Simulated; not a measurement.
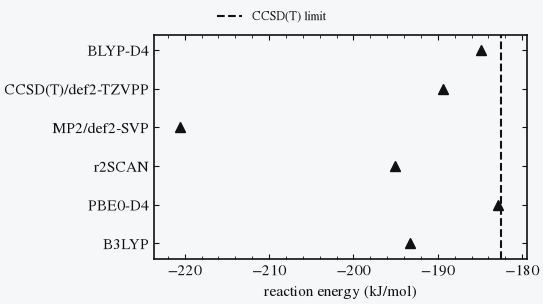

Electronic reaction energy of GaBH₂F₂ (F[BH][GaH][F]) + HF (F) → BHF₂ (FBF) + GaH₂F ([F][GaH2]) (SMILES in brackets) at several levels (functionals in def2-TZVPP unless a basis is named), isolated molecules at PBE0-D4 triple-zeta geometries, minima by their frequencies, no zero-point or thermal terms. The line is frozen-core CCSD(T) at the basis limit (MP2 extrapolated from triple and quadruple zeta, plus CCSD(T) less MP2 in a smaller set). No dispersion term is added to r2SCAN and B3LYP. The distance of CCSD(T)/def2-TZVPP and MP2/def2-SVP to the limit includes basis error. The limit lies 6.9 kJ/mol from CCSD(T)/def2-TZVPP, so the line itself is uncertain by a part of that.

Q: What range do the values span, the line included?

A: From −220.6 kJ/mol (MP2/def2-SVP) to −182.5 kJ/mol (CCSD(T) limit).

Q: Give the values.

A:
| level | kJ/mol | less CCSD(T) limit |
| --- | --- | --- |
| BLYP-D4 | −184.8 | −2.4 |
| CCSD(T)/def2-TZVPP | −189.4 | −6.9 |
| MP2/def2-SVP | −220.6 | −38.2 |
| r2SCAN | −195.0 | −12.6 |
| PBE0-D4 | −182.9 | −0.4 |
| B3LYP | −193.3 | −10.9 |
| CCSD(T) limit | −182.5 | 0.0 |

Note: no scalar relativity up to krypton; outer-core shells are correlated without core-valence functions, which makes the correlated values less sure; one conformer of each flexible molecule.
